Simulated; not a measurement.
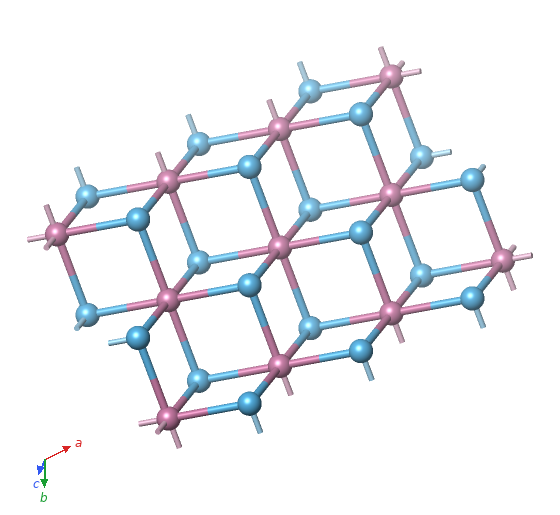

The picture shows a finite piece of the underlying net of a crystal structure, nodes on the atoms' positions. Nodes are coloured by topological kind. One layer is drawn. Edges to nodes outside the piece are drawn as stubs.

### Describe the net.

A binodal (3,6)-connected, two-periodic (layers) net. It is the kgd net, known from the layers of CdI2 (1T type).

### Give point symbol and coordination sequence of each kind of node.

3-connected node: 4^3, sequence 3, 12, 9, 24, 15, 36; 6-connected node: 4^6.6^6.8^3, sequence 6, 6, 18, 12, 30, 18.

Origin of the net. System CmSe₂ (space group P-3m1, No. 164); source of the atomic positions: the end point of a relaxation at fixed volume with DFT PBE, spin-orbit coupling, plane waves, PAW; the starting structure was generated, so it need not be a known form of this composition. Bonds are taken as Cm–Se below 3.2 Å; no other contact counts. Atoms with one bond or none are removed and atoms with two bonds are replaced by edges, until no such atom is left. Se is a 3-connected node; Cm is a 6-connected node, in the ratio 2:1.

The PBE fixed-volume relaxation with spin-orbit coupling behind this (3 atoms in its input) took 67 s on 4 threads (processor not recorded). The program was a development build.
